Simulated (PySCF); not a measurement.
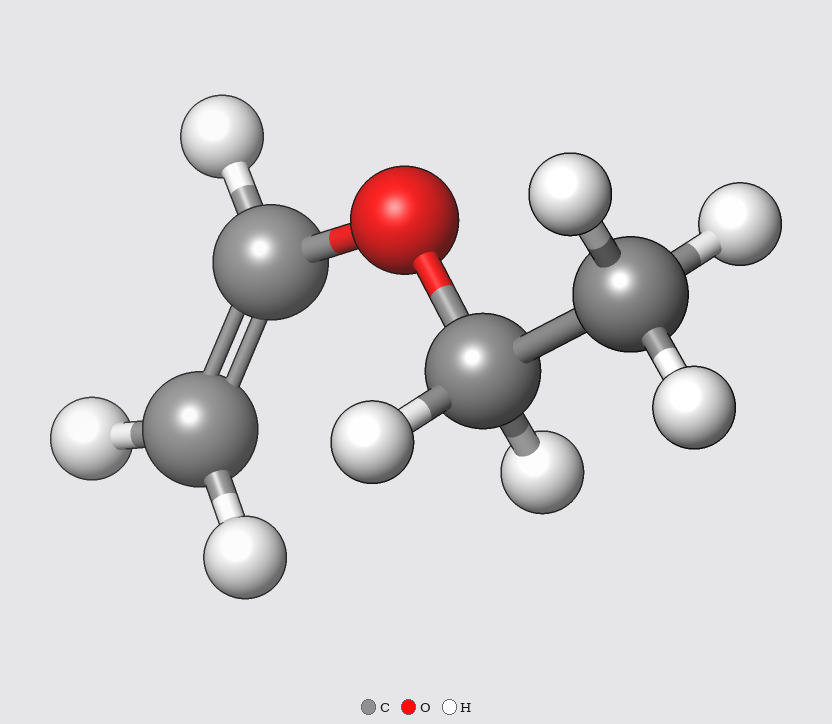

The picture shows a molecular structure as a ball-and-stick model. Multiple sticks mark multiple bonds (one Kekulé form).

Computed geometry: PBE0-D3(BJ)/def2-TZVP optimisation. No frequency run is at hand to confirm it as a minimum.

Question: Give the formula.

Answer: C₄H₈O, 13 atoms: 4 carbon, 8 hydrogen and 1 oxygen.

Question: Name some functional groups or characteristic bonds that it holds.

Answer: Among them: ether, alkene.

Question: Write the SMILES.

Answer: C=COCC

More results for the same structure follow; atom numbers are the same in all pictures, views and colours differ.

### Shape

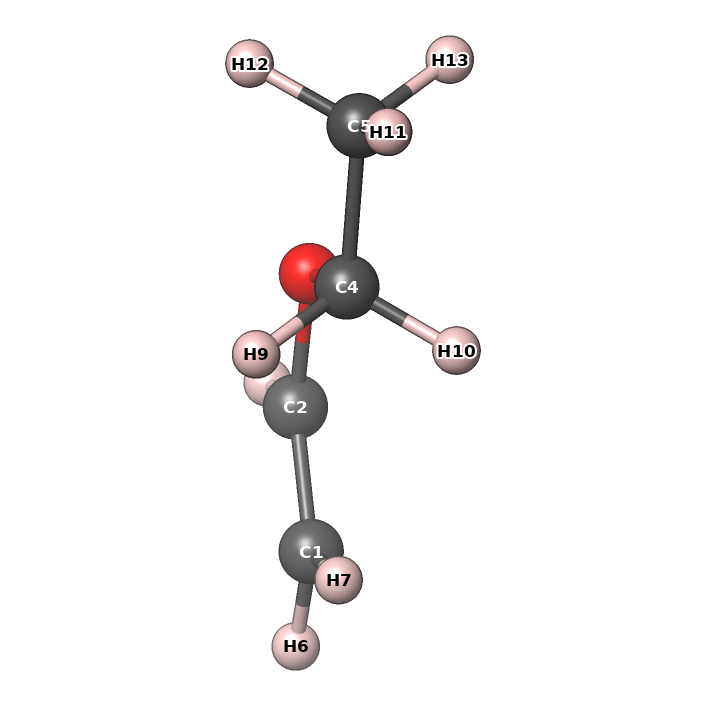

O3 lies behind C4. The molecule seen a little off the C4–O3 bond, C4 in front. Atoms fade into the background with distance from the viewer. No frequency run is at hand to confirm it as a minimum.

Question: What is the torsion angle C5–C4–O3–C2? The sign is positive where the front bond must turn clockwise to cover the back bond.

Answer: 179°, antiperiplanar (anti).

### Electronic properties

No frequency run is at hand to confirm it as a minimum. Method: CAM-B3LYP/aug-cc-pVTZ, gas phase (PySCF 2.14.0). Excitations: vertical, linear response.

Question: What is the dipole moment?

Answer: 1.03 D.

Question: Give the lowest vertical singlet excitation at this level.

Answer: 5.94 eV.

Question: Estimate the HOMO energy (Kohn–Sham orbital).

Answer: −8.06 eV.

Question: Estimate the brightest of the 10 lowest singlets.

Answer: 6.96 eV.

### NMR shielding

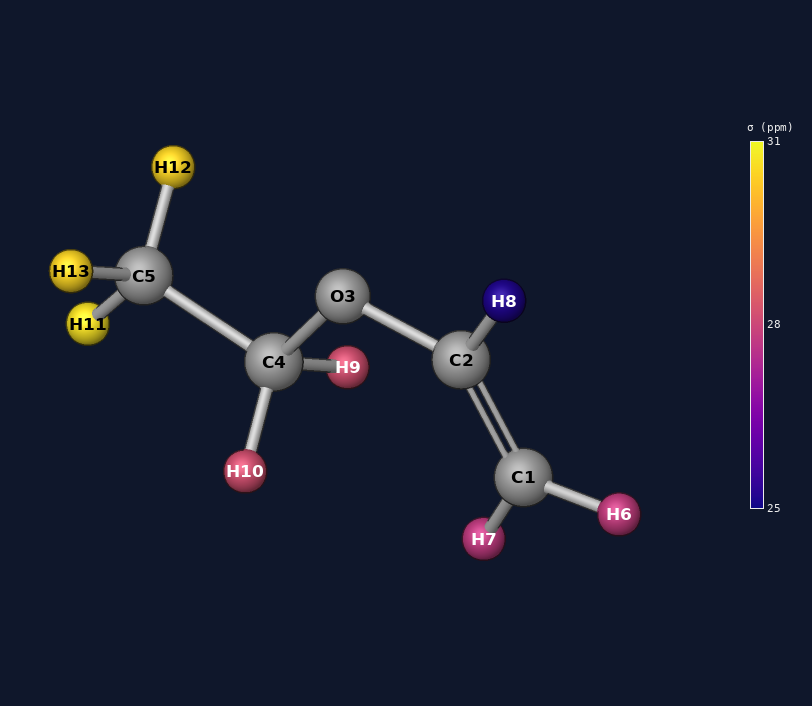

Atoms are coloured by their isotropic NMR shieldings (H only, the others grey). No frequency run is at hand to confirm it as a minimum. Properties computed with GIAO WP04/pcSseg-2 NMR shielding, non-relativistic, IEF-PCM chloroform (PySCF 2.14.0).

Question: Which H atom is the most shielded (lowest chemical shift)?

Answer: H11 (30.68 ppm).

Question: Which H atom is the least shielded (highest chemical shift)?

Answer: H8 (25.17 ppm).

Question: How wide is the range of H shifts?

Answer: 5.51 ppm.

List the isotropic NMR shieldings of the H atoms.

| atom | σ (ppm) |
| --- | --- |
| H6 | 27.81 |
| H7 | 27.77 |
| H8 | 25.17 |
| H9 | 28.20 |
| H10 | 28.20 |
| H11 | 30.68 |
| H12 | 30.49 |
| H13 | 30.50 |

### Polarisability

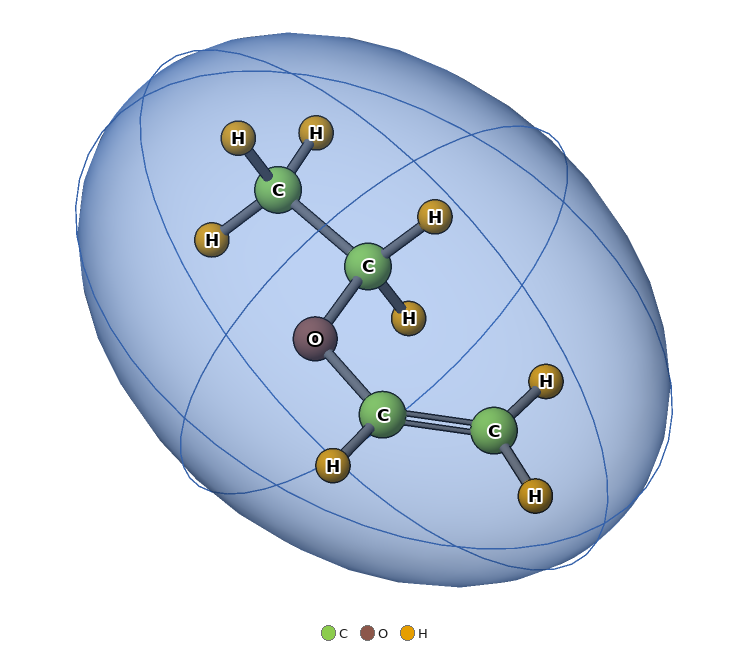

The ellipsoid shows the static dipole polarisability: its half-axes are proportional to the principal values. No frequency run is at hand to confirm it as a minimum. Level of theory: PBE0/aug-cc-pVTZ (PySCF 2.14.0).

Question: Give the principal values, the mean and the anisotropy.

Answer: Principal values 46.4, 54.7, 71.6 bohr³; mean 57.5 bohr³ (8.53 Å³); anisotropy 22.2 bohr³, so the longest axis is 1.54 times the shortest.

Wall-clock times with 13 atoms in the input: WP04/pcSseg-2 NMR shielding, 75 s; TDDFT PBE0/aug-cc-pVTZ, 2 min; TDDFT CAM-B3LYP/aug-cc-pVTZ, 2.3 min; PBE0-D3(BJ)/def2-TZVP geometry optimisation, 5.5 min. They ran on 2 threads of Intel Xeon at 2.5 GHz. This isn't a like-for-like benchmark. The hosts were shared with other jobs, which can slow a run.
